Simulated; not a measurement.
Run report: AlCr3O6, band-structure calculation (part 1 of 2)

The run: band-structure calculation of AlCr3O6 (R3, 10 atoms in the cell). Method and program: DFT PBE+U, scalar-relativistic, plane waves, PAW, Ueff = 3.7 eV on Cr d, spin-polarised.

The structure was made by a generator, so it may or may not be a known phase. Figures and captions count atoms from 1; the log counts them from 0 in places.

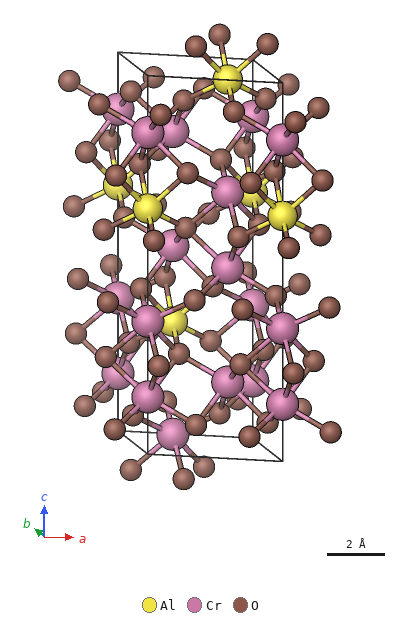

*The input geometry (ball-and-stick view of the cell 3 times as large as that of the calculation, set on its symmetry axes, seen slightly off an axis; bonded neighbours outside the cell are drawn too).*

Near neighbours in the crystal (not all of them lie inside the picture): Al has 6 O at 1.89 to 2.00 Å; Cr has 6 O at 1.97 to 2.05 Å; O has 1 Al at 1.89 to 2.00 Å and 3 Cr at 1.97 to 2.05 Å.

Results in brief:

| quantity | value |
| --- | --- |
| outcome | converged |
| space group (tolerance 0.01 Å) | R3 (146) |
| electrons treated | 81 |
| free energy | −14076.2666 eV |
| Fermi energy | 11.662 eV |
| gap on the k-point mesh | 2.92 eV |
| gap on the band path | 2.91 eV |
| net moment of the cell | 9.00 μB |
| integrated absolute moment | 9.65 μB |
| pressure | 3.43 GPa |
| largest force (length of the vector) | 0.195 eV/Å |
| hardware | 4 threads of Intel Xeon @ 2.70GHz, 189 GiB of memory available, shared host |
| wall time | 2.3 min (CPU time 8.4 min) |
| peak memory | 1.3 GiB |

Remarks:

The electronic state found may not be the lowest one. The program warns: another magnetic order may lie lower.

Input file:
```yaml
crystal:
  lattice:
    - [2.4876749389, 1.4362597956, 4.4996836698]
    - [-2.4876749389, 1.4362597956, 4.4996836698]
    - [0.0, -2.8725195913, 4.4996836698]
  atoms:
    - { symbol: Al, position: [0.351239693, 0.351239693, 0.351239693] }
    - { symbol: Cr, position: [0.1505862237, 0.1505862237, 0.1505862237], spin: 3.0 }
    - { symbol: Cr, position: [0.8489811183, 0.8489811183, 0.8489811183], spin: 3.0 }
    - { symbol: Cr, position: [0.6489037379, 0.6489037379, 0.6489037379], spin: 3.0 }
    - { symbol: O, position: [0.2451910104, 0.5528203504, 0.9568821266] }
    - { symbol: O, position: [0.5528203504, 0.9568821266, 0.2451910104] }
    - { symbol: O, position: [0.9568821266, 0.2451910104, 0.5528203504] }
    - { symbol: O, position: [0.7348663348, 0.4472384755, 0.0632909292] }
    - { symbol: O, position: [0.4472384755, 0.0632909292, 0.7348663348] }
    - { symbol: O, position: [0.0632909292, 0.7348663348, 0.4472384755] }
basis:
  ecutwfc: 420
kpoints:
  mp_grid: { grid: [6, 6, 6] }
  band_path:
    path:
      - [[0.0, 0.0, 0.0], [-0.5, -0.5, -0.5], [-0.5, -0.23458872, -0.76541128]]
      - [[-0.23458872, 0.23458872, -0.5], [0.0, 0.0, -0.5], [0.0, 0.0, 0.0], [0.0, 0.36729436, -0.36729436]]
      - [[-0.36729436, 0.0, -0.63270564], [-0.5, 0.0, -0.5], [0.0, 0.0, 0.0]]
    npoints: 14
hamiltonian:
  xc: pbe
  hubbard: { sites: [{ species: Cr, l: d, u_eff: 3.7 }] }
scf:
  occupations: { method: gaussian, width: 0.02 }
  n_extra_bands: 25
output:
  forces: true
  stress: true
  eigenvalues: true
  populations: true
  dos: { projected: true, de: 0.02, nscf_kmesh: { grid: [9, 9, 9] } }
  bader: true
  write_density: true
  write_potential: true
  elf: true
  volumetric_format: npy
magnetization:
  spin_polarized: true
```

Command:
```bash
dft run input.yaml --threads 4 --pin off --max-ram 8192MiB --backend cpu --events-out ev --progress --plain --runs-dir out
```

What the program printed:
```
Al: projections on atomic orbitals take those of the free atom [Ne] 3s2 3p1, of charge +0.00 (hamiltonian.pseudopotentials.projection_atoms); the dataset's partial waves leave at most 3.3e-8 of an orbital's norm unspanned inside its sphere
Cr: projections on atomic orbitals take those of the free atom [Ne] 3s2 3p6 3d5 4s1, of charge +0.00 (hamiltonian.pseudopotentials.projection_atoms); the dataset's partial waves leave at most 7.0e-7 of an orbital's norm unspanned inside its sphere
O: projections on atomic orbitals take those of the free atom [He] 2s2 2p4, of charge +0.00 (hamiltonian.pseudopotentials.projection_atoms); the dataset's partial waves leave at most 1.9e-8 of an orbital's norm unspanned inside its sphere
scf.n_extra_bands = 25 over 41 filled bands (N_el = 81.0): the run solves 66 bands
Engine: dft, x86_64-unknown-linux-gnu
Pseudopotentials: kind: paw
Pseudopotential: Al, paw, valence charge 3, recommended cutoff 420 eV (normal), Al.paw
Pseudopotential: Cr, paw, valence charge 14, recommended cutoff 420 eV (normal), Cr.paw
Pseudopotential: O, paw, valence charge 6, recommended cutoff 420 eV (normal), O.paw
Functional definition: PBE
  parameter kappa = 0.804
  parameter beta = 0.06672455060314922
  exchange = pbe_x(kappa = kappa, mu = beta*pi^2/3)
  correlation = pbe_c(beta = beta)
Crystal: 10 atoms, lattice volume = 96.463 Å³
Basis set: ecut = 420 eV, 1887 PW (Γ), exchange–correlation on 72×72×72 points (8 copies of the dense FFT grid, shifted against one another)
Bands: 66, of which v1, the nominal top of the filled ones, is band 41 counted from 1 (40 counted from 0)
Symmetry: 3 space group operations
Space group: R3 (ITA 146), of the structure as read, at distance tolerance 4.6e-5 Å
Magnetic group: BNS 146.10 (UNI 1240), of the structure as read, at distance tolerance 4.6e-5 Å
k-points: 40 of 216 (time reversal used)
Non-local potential: Al, projectors of the file, l = 0: 2, l = 1: 2, l = 2: 1
Non-local potential: Cr, projectors of the file, l = 0: 3, l = 1: 2, l = 2: 3, l = 3: 1
Non-local potential: O, projectors of the file, l = 0: 2, l = 1: 2, l = 2: 1
PAW form: soft (Blöchl's): semilocal exchange-correlation on the pseudo side does not see the compensation charge
PAW one-centre angular grid: Al, 110 points (default); XC on 64 Gauss nodes
PAW one-centre angular grid: Cr, 590 points (default); XC on 64 Gauss nodes
PAW one-centre angular grid: O, 110 points (default); XC on 64 Gauss nodes
Initial density: superposition of atomic densities (chi_scale 0.1, normalization cell, long waves kept (reshape's long-wave potential 0.05 eV rms))
Starting moments: Σ|m| = 9 μB on 3 of 10 sites
Initial wavefunctions: pseudopotential atomic-orbital guess
Functional: x = pbe(κ = 0.804, μ = 0.2195149727645171), c = pbe(β = 0.06672455060314922)
SCF iter   1: F=—  HF=-14072.054931 eV  |F-HF|=—  |Δ(HF+E_count)|=         —  Δρ=4.34e-2 (↑4.34e-2 ↓4.20e-2)  dr2=2.92e0  dr2_m=8.07e-1  M=9.000 μB ∫|m|=10.501 μB  β_m=1.00  ethr=3.10e-3  ⟨swp⟩=6.0  Hψ=20698  notcnv=0  defer=22
preconditioner: auto → Resta (q_TF=auto, 2.650 Å⁻¹)  ε∞=4.3  [insulator: Δε(μ)=1.017 eV  Ē_g=15.611 eV  σ=0.020 eV  W_gap=1.00  n_scr=26 (ndim 8)  ℏωp=28.5 eV  f_vac=0.000  D(μ)=0.00/eV (n_scr^D=0)  ε∞_Penn≈4.3]
spin=Collinear: Resta preconditioning applied to the charge; magnetization (m = ρ↑ − ρ↓) channel mixes plain (no charge-response kernel on spin).
SCF iter   2: F=—  HF=-14074.077714 eV  |F-HF|=—  |Δ(HF+E_count)|=    2.02e0  Δρ=2.47e-2 (↑2.47e-2 ↓2.09e-2)  dr2=1.37e0  dr2_m=2.95e-2  M=9.000 μB ∫|m|=10.556 μB  β_m=0.30  ethr=3.10e-3  ⟨swp⟩=3.0  Hψ=9959  notcnv=0  defer=1401
SCF iter   3: F=—  HF=-14075.014015 eV  |F-HF|=—  |Δ(HF+E_count)|=   9.36e-1  Δρ=1.30e-2 (↑1.30e-2 ↓1.12e-2)  dr2=2.05e-1  dr2_m=1.95e-2  M=9.000 μB ∫|m|=10.446 μB  β_m=0.30  ethr=1.70e-3  ⟨swp⟩=2.4  Hψ=6823  notcnv=0  defer=1401
SCF iter   4: F=—  HF=-14075.550318 eV  |F-HF|=—  |Δ(HF+E_count)|=   5.36e-1  Δρ=1.05e-2 (↑1.05e-2 ↓6.96e-3)  dr2=9.08e-2  dr2_m=2.64e-2  M=9.000 μB ∫|m|=10.291 μB  β_m=0.30  ethr=2.53e-4  ⟨swp⟩=2.5  Hψ=5617  notcnv=0  defer=1400
SCF iter   5: F=—  HF=-14075.855362 eV  |F-HF|=—  |Δ(HF+E_count)|=   3.05e-1  Δρ=5.61e-3 (↑5.61e-3 ↓4.08e-3)  dr2=1.15e-2  dr2_m=1.85e-2  M=9.000 μB ∫|m|=10.198 μB  β_m=0.30  ethr=1.12e-4  ⟨swp⟩=2.6  Hψ=6697  notcnv=0  defer=1392
SCF iter   6: F=—  HF=-14076.030301 eV  |F-HF|=—  |Δ(HF+E_count)|=   1.75e-1  Δρ=5.90e-3 (↑5.90e-3 ↓3.28e-3)  dr2=1.38e-2  dr2_m=1.74e-2  M=9.000 μB ∫|m|=10.106 μB  β_m=0.30  ethr=1.42e-5  ⟨swp⟩=2.8  Hψ=7091  notcnv=0  defer=1315
SCF iter   7: F=—  HF=-14076.128053 eV  |F-HF|=—  |Δ(HF+E_count)|=   9.78e-2  Δρ=4.25e-3 (↑4.25e-3 ↓3.61e-3)  dr2=1.64e-3  dr2_m=1.34e-2  M=9.000 μB ∫|m|=10.039 μB  β_m=0.30  ethr=1.42e-5  ⟨swp⟩=2.8  Hψ=7658  notcnv=0  defer=1288
SCF iter   8: F=—  HF=-14076.183613 eV  |F-HF|=—  |Δ(HF+E_count)|=   5.56e-2  Δρ=3.62e-3 (↑3.42e-3 ↓3.62e-3)  dr2=1.98e-4  dr2_m=1.08e-2  M=9.000 μB ∫|m|=9.980 μB  β_m=0.30  ethr=2.02e-6  ⟨swp⟩=2.3  Hψ=8180  notcnv=0  defer=1284
SCF iter   9: F=—  HF=-14076.215718 eV  |F-HF|=—  |Δ(HF+E_count)|=   3.21e-2  Δρ=3.84e-3 (↑3.84e-3 ↓2.79e-3)  dr2=1.25e-3  dr2_m=9.69e-3  M=9.000 μB ∫|m|=9.922 μB  β_m=0.30  ethr=2.45e-7  ⟨swp⟩=2.2  Hψ=8035  notcnv=0  defer=1274
SCF iter  10: F=—  HF=-14076.235089 eV  |F-HF|=—  |Δ(HF+E_count)|=   1.94e-2  Δρ=3.39e-3 (↑3.39e-3 ↓2.47e-3)  dr2=9.56e-4  dr2_m=7.58e-3  M=9.000 μB ∫|m|=9.877 μB  β_m=0.30  ethr=2.45e-7  ⟨swp⟩=2.5  Hψ=7987  notcnv=0  defer=1266
SCF iter  11: F=—  HF=-14076.246702 eV  |F-HF|=—  |Δ(HF+E_count)|=   1.16e-2  Δρ=2.66e-3 (↑2.66e-3 ↓2.36e-3)  dr2=1.13e-4  dr2_m=5.57e-3  M=9.000 μB ∫|m|=9.841 μB  β_m=0.30  ethr=2.45e-7  ⟨swp⟩=2.5  Hψ=8296  notcnv=0  defer=1266
SCF iter  12: F=—  HF=-14076.253898 eV  |F-HF|=—  |Δ(HF+E_count)|=   7.20e-3  Δρ=2.45e-3 (↑2.45e-3 ↓1.99e-3)  dr2=2.54e-4  dr2_m=4.35e-3  M=9.000 μB ∫|m|=9.808 μB  β_m=0.30  ethr=1.39e-7  ⟨swp⟩=2.0  Hψ=7055  notcnv=0  defer=1266
SCF iter  13: F=—  HF=-14076.258392 eV  |F-HF|=—  |Δ(HF+E_count)|=   4.49e-3  Δρ=2.04e-3 (↑1.63e-3 ↓2.04e-3)  dr2=1.73e-4  dr2_m=2.97e-3  M=9.000 μB ∫|m|=9.784 μB  β_m=0.30  ethr=1.39e-7  ⟨swp⟩=2.5  Hψ=8098  notcnv=0  defer=1266
SCF iter  14: F=—  HF=-14076.261271 eV  |F-HF|=—  |Δ(HF+E_count)|=   2.88e-3  Δρ=2.04e-3 (↑2.04e-3 ↓1.36e-3)  dr2=5.04e-4  dr2_m=2.54e-3  M=9.000 μB ∫|m|=9.758 μB  β_m=0.30  ethr=1.39e-7  ⟨swp⟩=2.1  Hψ=7048  notcnv=0  defer=1266
Mixer restart at iter 14: flushing history
spin-set hold released at iteration 14 (site moments contracting): the magnetisation degrees of freedom join the quasi-Newton model from the next iteration; the mixer history was flushed
SCF iter  15: F=—  HF=-14076.263102 eV  |F-HF|=—  |Δ(HF+E_count)|=   1.83e-3  Δρ=1.59e-3 (↑1.59e-3 ↓1.26e-3)  dr2=1.62e-4  dr2_m=1.79e-3  M=9.000 μB ∫|m|=9.739 μB  β_m=0.58  ethr=1.39e-7  ⟨swp⟩=2.2  Hψ=7057  notcnv=0  defer=1266
SCF iter  16: F=—  HF=-14076.266515 eV  |F-HF|=—  |Δ(HF+E_count)|=   3.41e-3  Δρ=9.18e-4 (↑9.18e-4 ↓1.80e-4)  dr2=5.23e-4  dr2_m=2.62e-4  M=9.000 μB ∫|m|=9.671 μB  β_m=0.59  ethr=1.39e-7  ⟨swp⟩=2.8  Hψ=8140  notcnv=0  defer=1266
SCF iter  17: F=—  HF=-14076.266605 eV  |F-HF|=—  |Δ(HF+E_count)|=   8.99e-5  Δρ=1.76e-4 (↑8.87e-5 ↓1.76e-4)  dr2=2.82e-5  dr2_m=8.25e-6  M=9.000 μB ∫|m|=9.648 μB  β_m=0.77  ethr=1.39e-7  ⟨swp⟩=2.5  Hψ=8121  notcnv=0  defer=1266
SCF iter  18: F=—  HF=-14076.266634 eV  |F-HF|=—  |Δ(HF+E_count)|=   2.91e-5  Δρ=4.22e-5 (↑2.72e-5 ↓4.22e-5)  dr2=2.22e-6  dr2_m=5.56e-7  M=9.000 μB ∫|m|=9.647 μB  β_m=0.88  ethr=3.48e-8  ⟨swp⟩=2.1  Hψ=7146  notcnv=0  defer=1269
SCF iter  19: F=—  HF=-14076.266635 eV  |F-HF|=—  |Δ(HF+E_count)|=   1.11e-6  Δρ=1.68e-5 (↑1.68e-5 ↓6.86e-6)  dr2=3.90e-7  dr2_m=4.24e-8  M=9.000 μB ∫|m|=9.646 μB  β_m=0.83  ethr=2.74e-9  ⟨swp⟩=2.4  Hψ=6760  notcnv=0  defer=1269
SCF iter  20: F=-14076.266635 eV  HF=-14076.266635 eV  |F-HF|=4.63e-8  |Δ(HF+E_count)|=   2.11e-9  Δρ=8.06e-6 (↑8.06e-6 ↓3.68e-6)  dr2=8.67e-8  dr2_m=1.03e-8  M=9.000 μB ∫|m|=9.646 μB  ethr=1.23e-10  ⟨swp⟩=12.6  Hψ=36682  notcnv=0
SCF 1 converged in 20 iterations: F = -14076.266635 eV  dr2 = 8.67e-8
  greatest PAW one-centre occupation: 1.000 electrons in one spin orbital (limit 2), on the Cr atom at site 3 (counted from 0), in its partial waves of l = 0
```

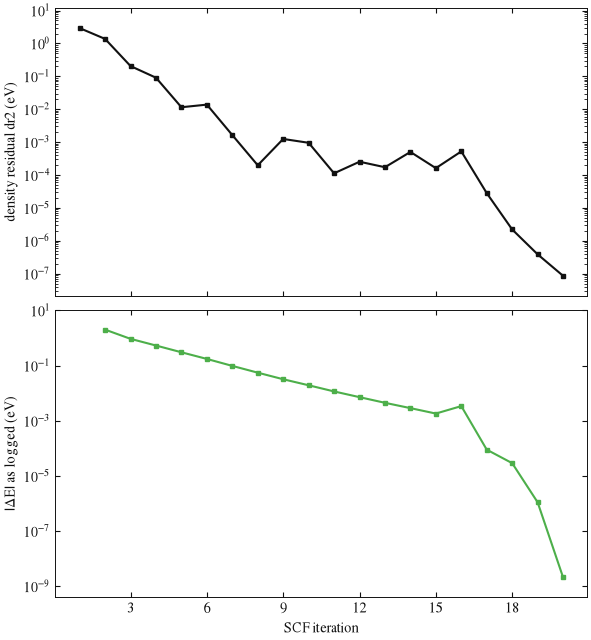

*Convergence of the self-consistent field: density residual dr2 and size of the energy change against the SCF iteration.*

The residual falls unevenly and jumps up by a factor of two or more 4 times on the way down.

```
WARN: an SCF from ferrimagnetic starting moments (0.00, 3.00, -3.00, 3.00, 0.00, 0.00, 0.00, 0.00, 0.00, 0.00 Bohr magnetons, atom by atom) was not made, by what the run has read of turns of its moments that order reads lower: the deck asks for what bars it, or types moments that do (magnetization.spin_polarized, in the input reference, names some of the keys), or the run goes by scf.lower_state_search: light, the default, which as a rule tries one only behind a close that has lost an order of both signs, or on which an open d or half-filled 4f shell of a PAW file has lost a moment that was set nearer to Hund's than to what is left; or, under a Hubbard U, one that names an f shell that the input leaves bare beside given moments, or a larger moment for a shell of low spin that is given one. standard, with a start from the atoms, tries one behind each close (in a relaxation, ahead of its steps or at their end). To set out from that order, type those moments (crystal.atoms[].spin; where shells were raised to Hund's moment, beside crystal.symmetry.detect: false) under scf.lower_state_search: light. The bands of the close that named these starting moments, or of the one ahead of a search that led to it (under cold or Methfessel-Paxton smearing those of the Gaussian ahead of it) read a cost of -31.53 meV for the turn to them, carried on from a small turn (-31.53 by the pairs of d shells alone)
NSCF: frozen V_eff on 101 k-points
NSCF: frozen V_eff on 125 k-points
SCF converged after 20 iterations
Magnetization: 9.0000 μB (45.0000 up, 36.0000 down)
Absolute magnetization: 9.6509 μB (∫|ρ↑−ρ↓|, with the PAW one-centre terms)
Spin contamination: 0.1025 ħ² per cell (⟨S²⟩ above its minimum at these occupations)
Per-site moments (μB) at R_I (Å): [(0.008326639466122677, 0.7776611235382838), (2.5208847922598245, 0.8259393936835828), (2.475331775491165, 0.8114652416093182), (2.494274089569482, 0.8144835606308412), (-0.04407164633214471, 0.8114652416093183), (-0.0440716463321445, 0.8114652416093183), (-0.044071646332144325, 0.8114652416093182), (-0.039728130494870624, 0.7776611235382838), (-0.03972813049487055, 0.7776611235382839), (-0.0397281304948705, 0.7776611235382838)]
Free energy (F): -14076.266635 eV
Harris-Foulkes:  -14076.266635 eV  (|F-HF|=4.63e-8)
Internal energy: -14076.266635 eV  (E = F + TS)
E sigma→0 (E₀):  -14076.266635 eV
Fermi energy:    11.661748 eV
--- Per-component energies (eV) ---
  E_band       = -695.781010
  E_kinetic    = 2102.209751
  E_local      = -6895.440445  (includes V_loc(G=0)·N_el)
  E_nonlocal   = 538.146421
  E_hartree    = 2816.340600
  E_xc         = -900.463632
  E_vxc        = -1127.052208  (∫ρ·V_xc dr)
  E_hubbard    = 5.746052  (on-site DFT+U / exact-exchange correction)
  E_vhub       = -12.418546  (the Hubbard potential's part of the band-sum identity)
  E_paw        = -5002.946394  (= ΣΔE_a)
  E_vpaw       = -933.925311  (= ΣTr[D̂ρ^β])
  E_aug_tail   = 0.015885  (compensation charges beyond the density's cutoff)
  E_ewald      = -6739.874874
  E_smearing   = -0.000000  (= −TS)
  E_closure    = -0.000000  (closes the sum)
  Σ components = -14076.266635   (vs F -14076.266635, Δ=0.00e0)
```
